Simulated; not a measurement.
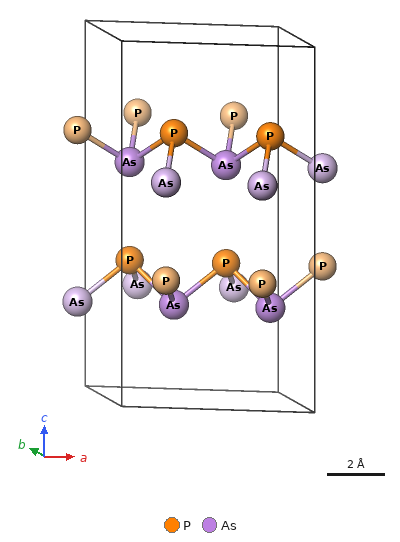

The structure as given in the input (ball-and-stick view of the 2 × 1 repeat of the cell, with the vacuum cut short, seen slightly off an axis; neighbours outside the cell are drawn fainter). An atom can appear more than once, as a periodic image. Near neighbours in the periodic cell (some may lie outside the picture): P has 3 As at 2.38 Å; As has 3 P at 2.38 Å.

## Geometry relaxation of AsP (part 1 of 2)

The run: geometry relaxation of AsP (slab, 4 atoms in the cell). Method and program: DFT PBE+D3(BJ), scalar-relativistic, plane waves, PAW, no spin polarisation.

The input holds or restrains some coordinates. Forces given for the steps count only the free coordinates.

**The input**
```yaml
crystal:
  lattice:
    - [3.4237194857, 0.0, 0.0]
    - [-1.7118597428, 2.96502805, 0.0]
    - [0.0, 0.0, 20.1478163936]
  atoms:
    - { symbol: P, position: [0.3333333333, 0.6666666667, 0.2890590267] }
    - { symbol: As, position: [0.6666666667, 0.3333333333, 0.2233492659] }
    - { symbol: P, position: [0.6666666667, 0.3333333333, 0.5305198432] }
    - { symbol: As, position: [0.3333333333, 0.6666666667, 0.4648100823] }
basis:
  ecutwfc: 420
kpoints:
  mp_grid: { grid: [9, 9, 1] }
hamiltonian:
  xc: pbe
  dispersion: d3bj
scf:
  occupations: { method: gaussian, width: 0.05 }
output:
  forces: true
  eigenvalues: true
relax:
  adjacent_minimum: "off"
  f_tol: 0.003
  max_steps: 20
  constraints: [{ site: 1 }, { sites: [0, 2, 3], fix: xy }]
efield:
  axis: 3
  dipole_correction: true
  ramp_width: 0.04
```

Command:
```bash
dft run input.yaml --threads 1 --pin off --max-ram 3072MiB --backend cpu --events-out ev --progress --plain --runs-dir out
```

**The program's output**
```
Engine: dft, aarch64-unknown-linux-gnu
Pseudopotentials: kind: paw
Pseudopotential: P, paw, valence charge 5, recommended cutoff 420 eV (normal), P.paw
Pseudopotential: As, paw, valence charge 15, recommended cutoff 420 eV (normal), As.paw
Functional definition: PBE
  parameter kappa = 0.804
  parameter beta = 0.06672455060314922
  exchange = pbe_x(kappa = kappa, mu = beta*pi^2/3)
  correlation = pbe_c(beta = beta)
Crystal: 4 atoms, lattice volume = 204.529 Å³
Basis set: ecut = 420 eV, 3991 PW (Γ), exchange–correlation on 48×48×270 points (8 copies of the dense FFT grid, shifted against one another)
Bands: 24, of which v1, the nominal top of the filled ones, is band 20 counted from 1 (19 counted from 0)
Symmetry: 6 space group operations
Space group: P3m1 (ITA 156), of the structure as read, at distance tolerance 5.9e-5 Å
k-points: 12 of 81 (time reversal used)
Non-local potential: P, projectors of the file, l = 0: 2, l = 1: 2, l = 2: 2
Non-local potential: As, projectors of the file, l = 0: 2, l = 1: 2, l = 2: 3, l = 3: 1
PAW form: soft (Blöchl's): semilocal exchange-correlation on the pseudo side does not see the compensation charge
PAW one-centre angular grid: P, 110 points (default); XC on 64 Gauss nodes
PAW one-centre angular grid: As, 590 points (default); XC on 64 Gauss nodes
Initial density: superposition of atomic densities (neutral atoms: chi_scale 0, normalization atom), corrected by the library's trained network
Initial wavefunctions: pseudopotential atomic-orbital guess
Functional: x = pbe(κ = 0.804, μ = 0.2195149727645171), c = pbe(β = 0.06672455060314922)
SCF iter   1: F=—  HF=-11224.368818 eV  |F-HF|=—  |Δ(HF+E_count)|=         —  Δρ=1.61e-3  dr2=6.15e-2  ethr=1.77e-3  p=-0.001 e·Å  D=-1.05e-3 V/Å  ΔV_dip=0.02 eV  dr2_dipole=3.66e-2  V_vac-E_F(+/−)=4.75/4.73 eV  ⟨swp⟩=7.8  Hψ=1541  notcnv=0
efield: sawtooth ramp at fractional position 0.8569 (placed from the atoms, in the widest stretch of the axis that holds none; the zero of the levels goes with the place), width 0.0400; the density the first Hamiltonian is built on has a dipole p = -0.001 e·Å; the dipole correction subtracts the counter field D = -1.05e-3 V/Å, which shifts the + side's vacuum level by +0.02 eV against the − side's; the planar-averaged density in the ramp window peaks in size at 8.2e-5 e/Å³
preconditioner: auto → none  [insulator: Δε(μ)=1.124 eV  Ē_g=8.527 eV  σ=0.050 eV  W_gap=1.00  n_scr=12 (ndim 8)  ℏωp=11.6 eV  f_vac=0.516  D(μ)=0.00/eV (n_scr^D=0)  ε∞_Penn≈2.9]
SCF iter   2: F=—  HF=-11224.457622 eV  |F-HF|=—  |Δ(HF+E_count)|=   8.88e-2  Δρ=5.76e-3  dr2=6.46e-1  ethr=1.54e-4  p=-0.145 e·Å  D=-1.28e-1 V/Å  ΔV_dip=2.58 eV  dr2_dipole=3.20e-1  V_vac-E_F(+/−)=6.23/3.65 eV  ⟨swp⟩=4.3  Hψ=697  notcnv=0
SCF iter   3: F=—  HF=-11224.357791 eV  |F-HF|=—  |Δ(HF+E_count)|=   9.98e-2  Δρ=8.95e-4  dr2=7.17e-3  ethr=1.54e-4  p=-0.040 e·Å  D=-3.56e-2 V/Å  ΔV_dip=0.72 eV  dr2_dipole=3.59e-3  V_vac-E_F(+/−)=5.18/4.46 eV  ⟨swp⟩=3.5  Hψ=550  notcnv=0
SCF iter   4: F=—  HF=-11224.357871 eV  |F-HF|=—  |Δ(HF+E_count)|=   7.98e-5  Δρ=6.16e-4  dr2=6.43e-3  ethr=1.79e-5  p=-0.053 e·Å  D=-4.67e-2 V/Å  ΔV_dip=0.94 eV  dr2_dipole=6.26e-5  V_vac-E_F(+/−)=5.25/4.31 eV  ⟨swp⟩=2.0  Hψ=473  notcnv=0
SCF iter   5: F=—  HF=-11224.357184 eV  |F-HF|=—  |Δ(HF+E_count)|=   6.87e-4  Δρ=3.20e-4  dr2=4.42e-4  ethr=1.61e-5  p=-0.051 e·Å  D=-4.54e-2 V/Å  ΔV_dip=0.92 eV  dr2_dipole=1.69e-5  V_vac-E_F(+/−)=5.29/4.37 eV  ⟨swp⟩=2.0  Hψ=344  notcnv=0
SCF iter   6: F=—  HF=-11224.357295 eV  |F-HF|=—  |Δ(HF+E_count)|=   1.11e-4  Δρ=1.32e-4  dr2=3.29e-5  ethr=1.11e-6  p=-0.053 e·Å  D=-4.70e-2 V/Å  ΔV_dip=0.95 eV  dr2_dipole=4.31e-7  V_vac-E_F(+/−)=5.30/4.35 eV  ⟨swp⟩=2.0  Hψ=353  notcnv=0
SCF iter   7: F=—  HF=-11224.357318 eV  |F-HF|=—  |Δ(HF+E_count)|=   2.29e-5  Δρ=3.31e-5  dr2=2.99e-6  ethr=8.23e-8  p=-0.053 e·Å  D=-4.69e-2 V/Å  ΔV_dip=0.94 eV  dr2_dipole=9.37e-8  V_vac-E_F(+/−)=5.30/4.35 eV  ⟨swp⟩=2.0  Hψ=401  notcnv=0
SCF iter   8: F=-11224.357321 eV  HF=-11224.357321 eV  |F-HF|=3.41e-8  |Δ(HF+E_count)|=   2.89e-6  Δρ=9.39e-6  dr2=1.79e-7  ethr=5.62e-10  p=-0.053 e·Å  D=-4.70e-2 V/Å  ΔV_dip=0.95 eV  dr2_dipole=1.44e-8  V_vac-E_F(+/−)=5.30/4.35 eV  ⟨swp⟩=5.8  Hψ=1571  notcnv=0
SCF 1 converged in 8 iterations: F = -11224.357321 eV  dr2 = 1.79e-7
  greatest PAW one-centre occupation: 0.999 electrons in one spin orbital (limit 2), on the As atom at site 1 (counted from 0), in its partial waves of l = 2
relax step   1: F+E_penalty+E_count = -11224.35732106 eV  Δ(F+E_penalty+E_count) = +0.000e0 eV  max|allowed force component| = 1.204e-1 eV/Å  Δτ_max = 0.0000 Å  (8 SCF iters, dr2 threshold 2.25e-7 eV, accepted)
Initial density: handed on by an earlier stage of this run
Initial wavefunctions: those handed on with the density
iter 1 solved again at ethr=1.11e-4 eV; its pass at ethr=3.10e-3 eV (dr2=4.46e-2 eV) is discarded
SCF iter   1: F=—  HF=-11224.372078 eV  |F-HF|=—  |Δ(HF+E_count)|=         —  Δρ=6.93e-3  dr2=4.53e-2  ethr=1.11e-4  p=-0.053 e·Å  D=-4.70e-2 V/Å  ΔV_dip=0.95 eV  dr2_dipole=8.23e-4  V_vac-E_F(+/−)=5.34/4.40 eV  ⟨swp⟩=2.0  Hψ=1514  notcnv=0
efield: sawtooth ramp at fractional position 0.8569 (handed on by an earlier solve), width 0.0400; the density the first Hamiltonian is built on has a dipole p = -0.053 e·Å; the dipole correction subtracts the counter field D = -4.70e-2 V/Å, which shifts the + side's vacuum level by +0.95 eV against the − side's; the planar-averaged density in the ramp window peaks in size at 8.4e-7 e/Å³
preconditioner: auto → none  [insulator: Δε(μ)=1.186 eV  Ē_g=8.527 eV  σ=0.050 eV  W_gap=1.00  n_scr=12 (ndim 8)  ℏωp=11.6 eV  f_vac=0.511  D(μ)=0.00/eV (n_scr^D=0)  ε∞_Penn≈2.9]
SCF iter   2: F=—  HF=-11224.379379 eV  |F-HF|=—  |Δ(HF+E_count)|=   7.30e-3  Δρ=3.49e-3  dr2=4.89e-2  ethr=1.11e-4  p=-0.075 e·Å  D=-6.61e-2 V/Å  ΔV_dip=1.33 eV  dr2_dipole=1.11e-2  V_vac-E_F(+/−)=5.63/4.30 eV  ⟨swp⟩=3.7  Hψ=477  notcnv=0
SCF iter   3: F=—  HF=-11224.392965 eV  |F-HF|=—  |Δ(HF+E_count)|=   1.36e-2  Δρ=3.68e-3  dr2=1.30e-1  ethr=1.11e-4  p=-0.021 e·Å  D=-1.83e-2 V/Å  ΔV_dip=0.37 eV  dr2_dipole=3.50e-2  V_vac-E_F(+/−)=4.94/4.58 eV  ⟨swp⟩=3.8  Hψ=507  notcnv=0  recentre
SCF iter   4: F=—  HF=-11224.374279 eV  |F-HF|=—  |Δ(HF+E_count)|=   1.87e-2  Δρ=1.75e-3  dr2=2.43e-3  ethr=1.11e-4  p=-0.056 e·Å  D=-4.99e-2 V/Å  ΔV_dip=1.01 eV  dr2_dipole=8.61e-5  V_vac-E_F(+/−)=5.38/4.38 eV  ⟨swp⟩=3.5  Hψ=471  notcnv=0
SCF iter   5: F=—  HF=-11224.374961 eV  |F-HF|=—  |Δ(HF+E_count)|=   6.82e-4  Δρ=3.47e-4  dr2=6.77e-4  ethr=6.08e-6  p=-0.052 e·Å  D=-4.62e-2 V/Å  ΔV_dip=0.93 eV  dr2_dipole=9.28e-5  V_vac-E_F(+/−)=5.35/4.42 eV  ⟨swp⟩=2.0  Hψ=421  notcnv=0
SCF iter   6: F=—  HF=-11224.374872 eV  |F-HF|=—  |Δ(HF+E_count)|=   8.81e-5  Δρ=7.11e-5  dr2=1.60e-5  ethr=1.69e-6  p=-0.054 e·Å  D=-4.81e-2 V/Å  ΔV_dip=0.97 eV  dr2_dipole=2.20e-6  V_vac-E_F(+/−)=5.36/4.39 eV  ⟨swp⟩=2.0  Hψ=343  notcnv=0
SCF iter   7: F=—  HF=-11224.374869 eV  |F-HF|=—  |Δ(HF+E_count)|=   3.85e-6  Δρ=2.91e-5  dr2=1.83e-6  ethr=3.99e-8  p=-0.054 e·Å  D=-4.76e-2 V/Å  ΔV_dip=0.96 eV  dr2_dipole=1.70e-7  V_vac-E_F(+/−)=5.35/4.39 eV  ⟨swp⟩=2.9  Hψ=423  notcnv=0
SCF iter   8: F=-11224.374869 eV  HF=-11224.374869 eV  |F-HF|=6.67e-8  |Δ(HF+E_count)|=   2.25e-7  Δρ=9.62e-6  dr2=1.41e-7  ethr=2.27e-9  p=-0.054 e·Å  D=-4.77e-2 V/Å  ΔV_dip=0.96 eV  dr2_dipole=1.66e-10  V_vac-E_F(+/−)=5.35/4.39 eV  ⟨swp⟩=7.7  Hψ=1306  notcnv=0
SCF 2 converged in 8 iterations: F = -11224.374869 eV  dr2 = 1.41e-7
relax step   2: F+E_penalty+E_count = -11224.37486893 eV  Δ(F+E_penalty+E_count) = -1.755e-2 eV  max|allowed force component| = 1.135e-1 eV/Å  Δτ_max = 0.1943 Å  (8 SCF iters, dr2 threshold 9.06e-7 eV, accepted)
SCF iter   1: F=—  HF=-11224.376079 eV  |F-HF|=—  |Δ(HF+E_count)|=         —  Δρ=3.50e-3  dr2=1.20e-2  ethr=2.80e-4  p=-0.054 e·Å  D=-4.77e-2 V/Å  ΔV_dip=0.96 eV  dr2_dipole=2.37e-4  V_vac-E_F(+/−)=5.35/4.39 eV  ⟨swp⟩=5.9  Hψ=1037  notcnv=0
efield: sawtooth ramp at fractional position 0.8569 (handed on by an earlier solve), width 0.0400; the density the first Hamiltonian is built on has a dipole p = -0.054 e·Å; the dipole correction subtracts the counter field D = -4.77e-2 V/Å, which shifts the + side's vacuum level by +0.96 eV against the − side's; the planar-averaged density in the ramp window peaks in size at 5.5e-7 e/Å³
preconditioner: auto → none  [insulator: Δε(μ)=1.185 eV  Ē_g=8.480 eV  σ=0.050 eV  W_gap=1.00  n_scr=12 (ndim 8)  ℏωp=11.6 eV  f_vac=0.506  D(μ)=0.00/eV (n_scr^D=0)  ε∞_Penn≈2.9]
SCF iter   2: F=—  HF=-11224.377367 eV  |F-HF|=—  |Δ(HF+E_count)|=   1.29e-3  Δρ=1.75e-3  dr2=1.09e-2  ethr=2.99e-5  p=-0.065 e·Å  D=-5.79e-2 V/Å  ΔV_dip=1.17 eV  dr2_dipole=3.07e-3  V_vac-E_F(+/−)=5.46/4.29 eV  ⟨swp⟩=2.2  Hψ=492  notcnv=0
SCF iter   3: F=—  HF=-11224.381854 eV  |F-HF|=—  |Δ(HF+E_count)|=   4.49e-3  Δρ=1.90e-3  dr2=3.72e-2  ethr=2.72e-5  p=-0.035 e·Å  D=-3.07e-2 V/Å  ΔV_dip=0.62 eV  dr2_dipole=1.24e-2  V_vac-E_F(+/−)=5.13/4.52 eV  ⟨swp⟩=3.5  Hψ=476  notcnv=0  recentre
SCF iter   4: F=—  HF=-11224.376311 eV  |F-HF|=—  |Δ(HF+E_count)|=   5.54e-3  Δρ=4.71e-4  dr2=2.59e-4  ethr=2.72e-5  p=-0.056 e·Å  D=-4.91e-2 V/Å  ΔV_dip=0.99 eV  dr2_dipole=1.82e-5  V_vac-E_F(+/−)=5.34/4.35 eV  ⟨swp⟩=2.8  Hψ=463  notcnv=0
SCF iter   5: F=—  HF=-11224.376407 eV  |F-HF|=—  |Δ(HF+E_count)|=   9.58e-5  Δρ=2.13e-4  dr2=5.69e-4  ethr=6.47e-7  p=-0.053 e·Å  D=-4.72e-2 V/Å  ΔV_dip=0.95 eV  dr2_dipole=5.06e-5  V_vac-E_F(+/−)=5.34/4.39 eV  ⟨swp⟩=2.6  Hψ=410  notcnv=0
SCF iter   6: F=—  HF=-11224.376337 eV  |F-HF|=—  |Δ(HF+E_count)|=   6.99e-5  Δρ=5.40e-5  dr2=5.72e-6  ethr=6.47e-7  p=-0.055 e·Å  D=-4.83e-2 V/Å  ΔV_dip=0.97 eV  dr2_dipole=3.55e-7  V_vac-E_F(+/−)=5.34/4.36 eV  ⟨swp⟩=2.0  Hψ=349  notcnv=0
SCF iter   7: F=-11224.376336 eV  HF=-11224.376337 eV  |F-HF|=7.24e-8  |Δ(HF+E_count)|=   4.37e-7  Δρ=7.73e-6  dr2=1.27e-7  ethr=2.01e-9  p=-0.054 e·Å  D=-4.81e-2 V/Å  ΔV_dip=0.97 eV  dr2_dipole=3.45e-8  V_vac-E_F(+/−)=5.33/4.37 eV  ⟨swp⟩=6.6  Hψ=1475  notcnv=0
SCF 3 converged in 7 iterations: F = -11224.376336 eV  dr2 = 1.27e-7
relax step   3: F+E_penalty+E_count = -11224.37633643 eV  Δ(F+E_penalty+E_count) = -1.468e-3 eV  max|allowed force component| = 2.150e-1 eV/Å  Δτ_max = 0.0991 Å  (7 SCF iters, dr2 threshold 8.05e-7 eV, accepted)
SCF iter   1: F=—  HF=-11224.378523 eV  |F-HF|=—  |Δ(HF+E_count)|=         —  Δρ=8.97e-4  dr2=9.66e-4  ethr=1.73e-5  p=-0.054 e·Å  D=-4.81e-2 V/Å  ΔV_dip=0.97 eV  dr2_dipole=5.55e-6  V_vac-E_F(+/−)=5.34/4.37 eV  ⟨swp⟩=3.2  Hψ=758  notcnv=0
efield: sawtooth ramp at fractional position 0.8569 (handed on by an earlier solve), width 0.0400; the density the first Hamiltonian is built on has a dipole p = -0.054 e·Å; the dipole correction subtracts the counter field D = -4.81e-2 V/Å, which shifts the + side's vacuum level by +0.97 eV against the − side's; the planar-averaged density in the ramp window peaks in size at 8.9e-7 e/Å³
preconditioner: auto → none  [insulator: Δε(μ)=1.228 eV  Ē_g=8.505 eV  σ=0.050 eV  W_gap=1.00  n_scr=12 (ndim 8)  ℏωp=11.6 eV  f_vac=0.507  D(μ)=0.00/eV (n_scr^D=0)  ε∞_Penn≈2.9]
SCF iter   2: F=—  HF=-11224.378519 eV  |F-HF|=—  |Δ(HF+E_count)|=   3.21e-6  Δρ=4.42e-4  dr2=7.71e-4  ethr=2.41e-6  p=-0.056 e·Å  D=-4.97e-2 V/Å  ΔV_dip=1.00 eV  dr2_dipole=7.54e-5  V_vac-E_F(+/−)=5.38/4.38 eV  ⟨swp⟩=2.0  Hψ=466  notcnv=0
SCF iter   3: F=—  HF=-11224.378813 eV  |F-HF|=—  |Δ(HF+E_count)|=   2.94e-4  Δρ=4.80e-4  dr2=2.78e-3  ethr=1.93e-6  p=-0.051 e·Å  D=-4.52e-2 V/Å  ΔV_dip=0.91 eV  dr2_dipole=3.35e-4  V_vac-E_F(+/−)=5.31/4.40 eV  ⟨swp⟩=2.4  Hψ=360  notcnv=0  recentre
SCF iter   4: F=—  HF=-11224.378456 eV  |F-HF|=—  |Δ(HF+E_count)|=   3.57e-4  Δρ=1.16e-4  dr2=1.74e-5  ethr=1.93e-6  p=-0.055 e·Å  D=-4.84e-2 V/Å  ΔV_dip=0.97 eV  dr2_dipole=2.83e-6  V_vac-E_F(+/−)=5.36/4.39 eV  ⟨swp⟩=2.0  Hψ=341  notcnv=0
SCF iter   5: F=—  HF=-11224.378468 eV  |F-HF|=—  |Δ(HF+E_count)|=   1.18e-5  Δρ=6.89e-5  dr2=7.20e-5  ethr=4.34e-8  p=-0.053 e·Å  D=-4.73e-2 V/Å  ΔV_dip=0.95 eV  dr2_dipole=2.25e-5  V_vac-E_F(+/−)=5.35/4.40 eV  ⟨swp⟩=9.1  Hψ=1331  notcnv=0
SCF iter   6: F=-11224.378456 eV  HF=-11224.378457 eV  |F-HF|=3.55e-7  |Δ(HF+E_count)|=   1.09e-5  Δρ=1.56e-5  dr2=6.14e-7  ethr=4.34e-8  p=-0.054 e·Å  D=-4.81e-2 V/Å  ΔV_dip=0.97 eV  dr2_dipole=5.89e-8  V_vac-E_F(+/−)=5.36/4.39 eV  ⟨swp⟩=5.1  Hψ=1224  notcnv=0
SCF 4 converged in 6 iterations: F = -11224.378456 eV  dr2 = 6.14e-7
relax step   4: F+E_penalty+E_count = -11224.37845636 eV  Δ(F+E_penalty+E_count) = -2.120e-3 eV  max|allowed force component| = 2.671e-2 eV/Å  Δτ_max = 0.0238 Å  (6 SCF iters, dr2 threshold 4.11e-5 eV, accepted)
iter 1 solved again at ethr=1.55e-9 eV; its pass at ethr=3.10e-3 eV (dr2=6.20e-7 eV) is discarded
SCF iter   1: F=—  HF=-11224.378456 eV  |F-HF|=—  |Δ(HF+E_count)|=         —  Δρ=1.56e-5  dr2=6.21e-7  ethr=1.55e-9  p=-0.054 e·Å  D=-4.81e-2 V/Å  ΔV_dip=0.97 eV  dr2_dipole=5.81e-8  V_vac-E_F(+/−)=5.36/4.39 eV  ⟨swp⟩=1.0  Hψ=864  notcnv=0
efield: sawtooth ramp at fractional position 0.8569 (handed on by an earlier solve), width 0.0400; the density the first Hamiltonian is built on has a dipole p = -0.054 e·Å; the dipole correction subtracts the counter field D = -4.81e-2 V/Å, which shifts the + side's vacuum level by +0.97 eV against the − side's; the planar-averaged density in the ramp window peaks in size at 8.5e-7 e/Å³
preconditioner: auto → none  [insulator: Δε(μ)=1.220 eV  Ē_g=8.505 eV  σ=0.050 eV  W_gap=1.00  n_scr=12 (ndim 8)  ℏωp=11.6 eV  f_vac=0.506  D(μ)=0.00/eV (n_scr^D=0)  ε∞_Penn≈2.9]
SCF iter   2: F=—  HF=-11224.378457 eV  |F-HF|=—  |Δ(HF+E_count)|=   1.51e-6  Δρ=1.32e-5  dr2=2.50e-6  ethr=1.55e-9  p=-0.054 e·Å  D=-4.80e-2 V/Å  ΔV_dip=0.97 eV  dr2_dipole=5.77e-7  V_vac-E_F(+/−)=5.36/4.39 eV  ⟨swp⟩=2.0  Hψ=382  notcnv=0
SCF iter   3: F=—  HF=-11224.378457 eV  |F-HF|=—  |Δ(HF+E_count)|=   2.86e-7  Δρ=7.47e-6  dr2=4.97e-7  ethr=1.55e-9  p=-0.054 e·Å  D=-4.82e-2 V/Å  ΔV_dip=0.97 eV  dr2_dipole=1.41e-7  V_vac-E_F(+/−)=5.36/4.39 eV  ⟨swp⟩=2.0  Hψ=382  notcnv=0
SCF iter   4: F=—  HF=-11224.378457 eV  |F-HF|=—  |Δ(HF+E_count)|=   4.97e-8  Δρ=3.27e-6  dr2=1.03e-7  ethr=1.24e-9  p=-0.054 e·Å  D=-4.81e-2 V/Å  ΔV_dip=0.97 eV  dr2_dipole=1.03e-10  V_vac-E_F(+/−)=5.36/4.39 eV  ⟨swp⟩=2.0  Hψ=331  notcnv=0
SCF iter   5: F=-11224.378457 eV  HF=-11224.378457 eV  |F-HF|=3.60e-10  |Δ(HF+E_count)|=   9.98e-9  Δρ=1.17e-6  dr2=2.54e-9  ethr=2.25e-11  p=-0.054 e·Å  D=-4.81e-2 V/Å  ΔV_dip=0.97 eV  dr2_dipole=5.85e-10  V_vac-E_F(+/−)=5.36/4.39 eV  ⟨swp⟩=4.3  Hψ=1142  notcnv=0
SCF 5 converged in 5 iterations: F = -11224.378457 eV  dr2 = 2.54e-9
relax step   5: F+E_penalty+E_count = -11224.37845668 eV  Δ(F+E_penalty+E_count) = -3.212e-7 eV  max|allowed force component| = 2.693e-2 eV/Å  Δτ_max = 0.0000 Å  (5 SCF iters, accepted)
```

A run of the PBE+D3(BJ) relaxation behind this (4 atoms in its input) took 41 s of wall time on one thread of AMD EPYC 7R43 (Zen 3), with a peak memory of 0.45 GiB. The host was shared, and the program was a development build.
